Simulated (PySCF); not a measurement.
# CH₃Cl₂Ge radical: open-shell or spin-flip excitations

Aim: compute the open-shell or spin-flip excitations of CH₃Cl₂Ge radical (`Cl[CH](Cl)[GeH2]`).

Programs: PySCF 2.14.0, with routines of our own; each step states its level. All values are computed. Atoms count from 0.

### 1 The system as given

7 atoms, charge 0, multiplicity 2; geometry from: GFN2-xTB.

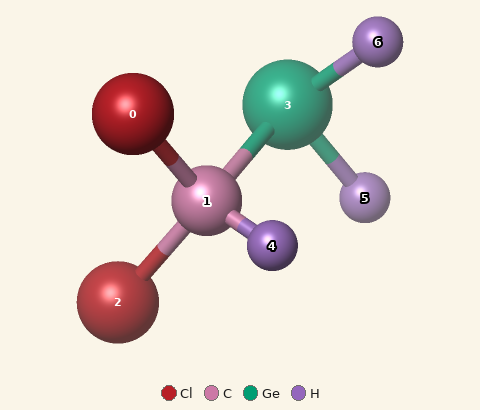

The starting geometry (chlorine red, carbon pink, germanium teal, hydrogen purple).

### 2 Open-shell or spin-flip excitations: unrestricted TDA M06-2X/def2-SVPD

Job settings and geometry (Å):

```
{"job": {"kind": "uabs", "xc": "M06-2X", "basis": "def2-SVPD", "nstates": 10, "tda": true}, "charge": 0, "multiplicity": 2}
Cl    -1.409942     1.643732    -0.472281
C     -0.760191     0.098280     0.036753
Cl    -1.775960    -1.233700    -0.476313
Ge     1.178713    -0.148436    -0.633317
H     -0.728811     0.092757     1.126602
H      1.596711    -1.413840     0.192334
H      1.902815     0.966112     0.199145
```

With the program's defaults for keys left out, this is: unrestricted TDA M06-2X/def2-SVPD, vertical, gas phase, core orbitals frozen in the response.

Command:

```bash
$ OMP_NUM_THREADS=1 python excited_run.py task.json out
```

One launch serves the whole session: the jobs run in the order shown.

Output:

```text
coarse grid: 32648 points
cycle   1  E = -3036.5876882358  dE = -3.176e-01  |g| = 3.006e-01  |ddm| = 2.208e+00
cycle   2  E = -3036.5670886362  dE =  2.060e-02  |g| = 4.015e-01  |ddm| = 9.353e-01
cycle   3  E = -3036.6442321211  dE = -7.714e-02  |g| = 3.087e-02  |ddm| = 4.773e-01
cycle   4  E = -3036.6448555139  dE = -6.234e-04  |g| = 2.255e-02  |ddm| = 8.198e-02
cycle   5  E = -3036.6450878967  dE = -2.324e-04  |g| = 3.720e-03  |ddm| = 3.804e-02
cycle   6  E = -3036.6451164066  dE = -2.851e-05  |g| = 1.482e-03  |ddm| = 1.718e-02
cycle   7  E = -3036.6451233109  dE = -6.904e-06  |g| = 6.912e-04  |ddm| = 7.633e-03
final grid: 63856 points
cycle   8  E = -3036.6444921163  dE = -8.186e-06  |g| = 1.071e-03  |ddm| = 1.837e-02
cycle   9  E = -3036.6444930439  dE = -9.277e-07  |g| = 7.593e-04  |ddm| = 3.384e-03
cycle  10  E = -3036.6444934125  dE = -3.686e-07  |g| = 2.547e-04  |ddm| = 1.292e-03
cycle  11  E = -3036.6444935325  dE = -1.200e-07  |g| = 1.889e-04  |ddm| = 8.742e-04
cycle  12  E = -3036.6444936068  dE = -7.429e-08  |g| = 4.380e-05  |ddm| = 9.603e-04
cycle  13  E = -3036.6444936132  dE = -6.336e-09  |g| = 2.073e-05  |ddm| = 3.145e-04
cycle  14  E = -3036.6444936137  dE = -5.698e-10  |g| = 5.014e-06  |ddm| = 9.256e-05
converged SCF energy = -3036.6444936137

Static polarisability (au): isotropic 75.149, principal 59.366 80.155 85.925

<S^2> of the reference = 0.7523 (exact 0.7500)

Excitations
state   eV       nm        f      <S^2>   main configurations
  1   2.4941    497.1   0.00859   0.807   Hb->Lb 0.96
  2   3.4001    364.6   0.00309   0.796   H-1b->Lb 0.54, H-2b->Lb 0.31, H-4b->Lb 0.12
  3   4.1801    296.6   0.00001   0.834   H-2b->Lb 0.49, H-1b->Lb 0.44
  4   4.4510    278.6   0.00003   0.830   H-3b->Lb 0.98
  5   4.7739    259.7   0.00041   0.837   H-4b->Lb 0.79, H-2b->Lb 0.18
  6   5.4179    228.8   0.04051   1.232   Ha->La 0.81
  7   5.8453    212.1   0.02147   2.182   H-1a->La 0.31, Hb->L+1b 0.13, Ha->L+3a 0.09, Hb->L+2b 0.09
  8   6.1929    200.2   0.00663   0.936   H-5b->Lb 0.68, Hb->L+1b 0.13
  9   6.2916    197.1   0.01049   0.794   H-5b->Lb 0.20, Hb->L+1b 0.15, H-1a->La 0.14, Hb->L+3b 0.11
 10   6.3241    196.1   0.02079   1.440   Ha->L+2a 0.58
```

Wall time 41 s (1 thread of Arm Neoverse V1, shared host); peak memory 0.55 GiB.

In short:

```
quantity  value
    ⟨S²⟩  0.752
```

Löwdin spin populations:

```
atom  value (e)
 Cl0       0.01
  C1       0.11
 Cl2       0.01
 Ge3       0.71
  H4       0.01
  H5       0.08
  H6       0.08
```

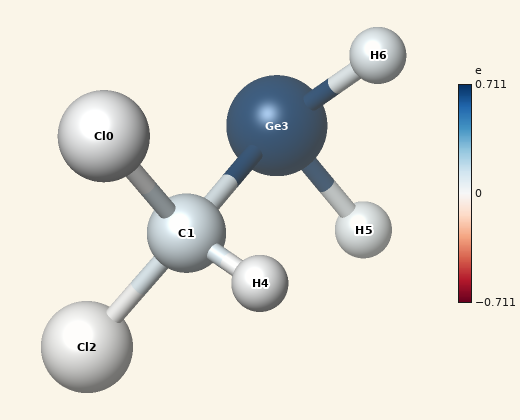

Löwdin spin populations, as colours on the atoms.

With diffuse functions Löwdin's scheme smears the spin, so small populations can have the wrong sign.

Orbitals, density, ELF and potential are computed afterwards from the orbital file.

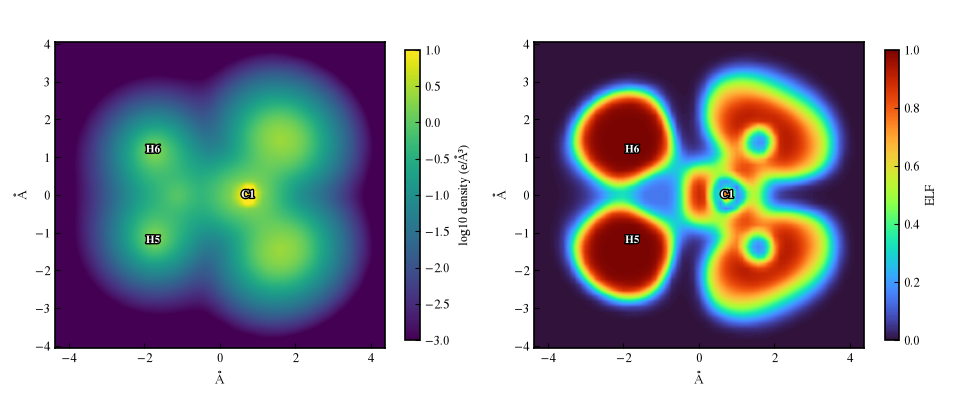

Density (left) and ELF (right) in a plane through or near 3 of the atoms.

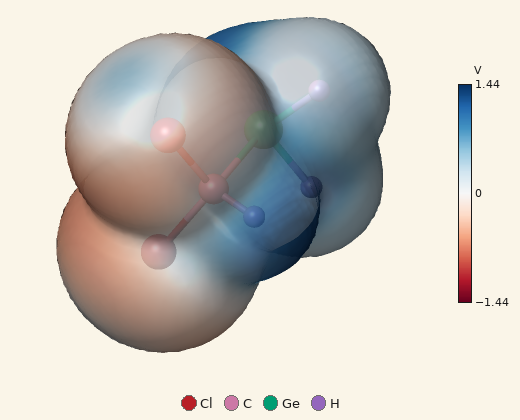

The potential that a unit positive charge feels on the 0.002 e/bohr³ surface, from -0.64 V near Cl0 to 1.44 V near Ge3.

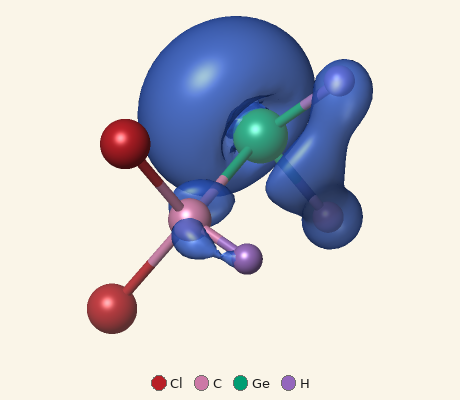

Spin density at ±0.03 e/Å³ (alpha excess blue, beta excess red).

### 3 Open-shell or spin-flip excitations: unrestricted TDDFT M06-2X/3-21G

Job settings and geometry (Å):

```
{"job": {"kind": "uabs", "xc": "M06-2X", "basis": "3-21G", "nstates": 2, "tda": false, "scf": {"max_cycle": 81}}, "charge": 0, "multiplicity": 2}
Cl    -0.745859     0.869534    -0.249837
C     -0.402141     0.051990     0.019442
Cl    -0.939483    -0.652627    -0.251970
Ge     0.623539    -0.078523    -0.335025
H     -0.385541     0.049068     0.595972
H      0.844660    -0.747921     0.101745
H      1.006589     0.511073     0.105348
```

Level: unrestricted TDDFT M06-2X/3-21G, vertical, gas phase, core orbitals frozen in the response.

Output:

```text
final grid: 63856 points
cycle   1  E = -3015.0038813277  dE =  1.648e+01  |g| = 6.647e-01  |ddm| = 8.032e+00
cycle   2  E = -3015.0798186146  dE = -7.594e-02  |g| = 5.071e-01  |ddm| = 4.190e+00
cycle   3  E = -3015.1804074042  dE = -1.006e-01  |g| = 4.136e-02  |ddm| = 2.226e+00
cycle   4  E = -3015.1813958356  dE = -9.884e-04  |g| = 9.835e-03  |ddm| = 2.441e-01
cycle   5  E = -3015.1814656507  dE = -6.982e-05  |g| = 2.439e-03  |ddm| = 6.440e-02
cycle   6  E = -3015.1814753891  dE = -9.738e-06  |g| = 1.088e-03  |ddm| = 2.609e-02
cycle   7  E = -3015.1814788251  dE = -3.436e-06  |g| = 4.163e-04  |ddm| = 1.857e-02
cycle   8  E = -3015.1814797085  dE = -8.834e-07  |g| = 1.650e-04  |ddm| = 1.004e-02
cycle   9  E = -3015.1814798204  dE = -1.119e-07  |g| = 4.521e-05  |ddm| = 3.926e-03
cycle  10  E = -3015.1814798336  dE = -1.314e-08  |g| = 2.658e-05  |ddm| = 8.425e-04
cycle  11  E = -3015.1814798415  dE = -7.915e-09  |g| = 1.857e-05  |ddm| = 7.121e-04
cycle  12  E = -3015.1814798482  dE = -6.726e-09  |g| = 9.645e-06  |ddm| = 9.950e-04
cycle  13  E = -3015.1814798497  dE = -1.482e-09  |g| = 3.038e-06  |ddm| = 5.854e-04
cycle  14  E = -3015.1814798498  dE = -8.549e-11  |g| = 8.006e-07  |ddm| = 1.486e-04
converged SCF energy = -3015.1814798498

Static polarisability (au): isotropic 35.818, principal 25.267 33.915 48.272

<S^2> of the reference = 0.7525 (exact 0.7500)

Excitations
state   eV       nm        f      <S^2>   main configurations
  1   0.7395   1676.6   0.00123   0.757   Hb->Lb 0.99
  2   3.0376    408.2   0.08357   0.753   H-1b->Lb 0.98
```

Wall time 12 s (1 thread of Arm Neoverse V1, shared host).

The run ended normally, but its values are not to be used for the molecule: all coordinates were scaled by 0.529, as when Å and bohr are mixed up.

### 4 Open-shell or spin-flip excitations: unrestricted TDDFT LC-wPBE/def2-SVPD

Job settings and geometry (Å):

```
{"job": {"kind": "uabs", "xc": "LC-wPBE", "basis": "def2-SVPD", "nstates": 4, "tda": false}, "charge": 0, "multiplicity": 2}
Cl    -1.409942     1.643732    -0.472281
C     -0.760191     0.098280     0.036753
Cl    -1.775960    -1.233700    -0.476313
Ge     1.178713    -0.148436    -0.633317
H     -0.728811     0.092757     1.126602
H      1.596711    -1.413840     0.192334
H      1.902815     0.966112     0.199145
```

With the program's defaults for keys left out, this is: unrestricted TDDFT LC-wPBE/def2-SVPD, vertical, gas phase, core orbitals frozen in the response.

Output:

```text
coarse grid: 32648 points
cycle   1  E = -3036.0319138113  dE = -3.288e-01  |g| = 4.385e-01  |ddm| = 2.107e+00
cycle   2  E = -3036.0456249999  dE = -1.371e-02  |g| = 4.565e-01  |ddm| = 9.808e-01
cycle   3  E = -3036.1282698358  dE = -8.264e-02  |g| = 3.326e-02  |ddm| = 4.911e-01
cycle   4  E = -3036.1296166427  dE = -1.347e-03  |g| = 2.698e-02  |ddm| = 1.116e-01
cycle   5  E = -3036.1300658020  dE = -4.492e-04  |g| = 6.480e-03  |ddm| = 4.987e-02
cycle   6  E = -3036.1302002195  dE = -1.344e-04  |g| = 3.079e-03  |ddm| = 2.877e-02
cycle   7  E = -3036.1302414151  dE = -4.120e-05  |g| = 1.676e-03  |ddm| = 1.517e-02
cycle   8  E = -3036.1302562333  dE = -1.482e-05  |g| = 7.041e-04  |ddm| = 1.134e-02
cycle   9  E = -3036.1302585089  dE = -2.276e-06  |g| = 2.622e-04  |ddm| = 5.276e-03
final grid: 63856 points
cycle  10  E = -3036.1300945499  dE = -1.707e-07  |g| = 2.005e-04  |ddm| = 1.768e-03
cycle  11  E = -3036.1300946086  dE = -5.871e-08  |g| = 1.414e-04  |ddm| = 5.950e-04
cycle  12  E = -3036.1300946317  dE = -2.305e-08  |g| = 8.687e-05  |ddm| = 2.816e-04
cycle  13  E = -3036.1300946560  dE = -2.431e-08  |g| = 3.709e-05  |ddm| = 4.728e-04
cycle  14  E = -3036.1300946615  dE = -5.520e-09  |g| = 9.824e-06  |ddm| = 2.847e-04
cycle  15  E = -3036.1300946620  dE = -4.634e-10  |g| = 4.901e-06  |ddm| = 6.283e-05
converged SCF energy = -3036.1300946620

Static polarisability (au): isotropic 72.564, principal 57.912 77.328 82.453

<S^2> of the reference = 0.7525 (exact 0.7500)

Excitations
state   eV       nm        f      <S^2>   main configurations
  1   3.3029    375.4   0.01187   0.815   Hb->Lb 0.91
  2   3.9320    315.3   0.00287   0.816   H-2b->Lb 0.34, H-4b->Lb 0.32, H-1b->Lb 0.30
  3   5.6948    217.7   0.04146   1.251   Ha->La 0.69
  4   5.7506    215.6   0.00045   0.824   H-1b->Lb 0.66, H-2b->Lb 0.23
```

Wall time 28 s (1 thread of Arm Neoverse V1, shared host); peak memory 0.53 GiB.

Key values:

```
quantity  value
    ⟨S²⟩  0.752
```

### 5 Open-shell or spin-flip excitations: unrestricted TDDFT TPSS/def2-SVPD in toluene

Settings changed since step 4:

```diff
@@ -1,2 +1,2 @@
-{"job": {"kind": "uabs", "xc": "LC-wPBE", "basis": "def2-SVPD", "nstates": 4, "tda": false}, "charge": 0, "multiplicity": 2}
+{"job": {"kind": "uabs", "xc": "TPSS", "basis": "def2-SVPD", "nstates": 2, "tda": false, "solvent": "toluene", "scf": {"conv": 1e-08, "fallback": true}}, "charge": 0, "multiplicity": 2}
 Cl    -1.409942     1.643732    -0.472281
```

With the program's defaults for keys left out, this is: unrestricted TDDFT TPSS/def2-SVPD, vertical, IEF-PCM toluene (non-equilibrium linear response), core orbitals frozen in the response.

Output:

```text
final grid: 63856 points
cycle   1  E = -3036.6782469933  dE = -3.886e-01  |g| = 3.803e-01  |ddm| = 2.342e+00
cycle   2  E = -3036.6499258017  dE =  2.832e-02  |g| = 4.923e-01  |ddm| = 8.479e-01
cycle   3  E = -3036.7148378879  dE = -6.491e-02  |g| = 4.338e-02  |ddm| = 5.343e-01
cycle   4  E = -3036.7154157355  dE = -5.778e-04  |g| = 3.134e-02  |ddm| = 8.706e-02
cycle   5  E = -3036.7159083284  dE = -4.926e-04  |g| = 5.461e-03  |ddm| = 5.257e-02
cycle   6  E = -3036.7159292519  dE = -2.092e-05  |g| = 1.258e-03  |ddm| = 1.390e-02
cycle   7  E = -3036.7159302394  dE = -9.875e-07  |g| = 3.287e-04  |ddm| = 2.306e-03
cycle   8  E = -3036.7159303111  dE = -7.163e-08  |g| = 8.135e-05  |ddm| = 8.004e-04
cycle   9  E = -3036.7159303172  dE = -6.115e-09  |g| = 2.691e-05  |ddm| = 2.914e-04
converged SCF energy = -3036.7159303172

Static polarisability (au): isotropic 90.976, principal 69.568 96.604 106.756

<S^2> of the reference = 0.7519 (exact 0.7500)

Excitations
state   eV       nm        f      <S^2>   main configurations
  1   2.0658    600.2   0.01541   0.764   Hb->Lb 1.00
  2   2.8808    430.4   0.00228   0.761   H-1b->Lb 1.00
```

Run time: 24 s. Hardware: 1 thread of Arm Neoverse V1, shared host; peak memory 0.59 GiB.

Key values:

```
quantity  value
    ⟨S²⟩  0.752
```

### 6 Outcome

| quantity | value |
| --- | --- |
| lowest and brightest state of nearly pure spin, of 10 (step 2, unrestricted TDA M06-2X/def2-SVPD) | 2.49 eV; 6.29 eV, f = 0.010 |
| surface potential, least and greatest | -0.64 V and 1.44 V |
| lowest and brightest state of nearly pure spin, of 4 (step 4, unrestricted TDDFT LC-wPBE/def2-SVPD) | 3.30 eV; 3.30 eV, f = 0.012 |
| lowest and brightest state of nearly pure spin, of 2 (step 5, unrestricted TDDFT TPSS/def2-SVPD in toluene) | 2.07 eV; 2.07 eV, f = 0.015 |
| runs | 0 failed, 1 ended on unsound input |

What this shows: States whose ⟨S²⟩ lies well above the reference's are mixtures of spin states, an artefact of the unrestricted response, and are left out of the summary. The lowest state of nearly pure spin runs from 2.07 to 3.30 eV over the runs.
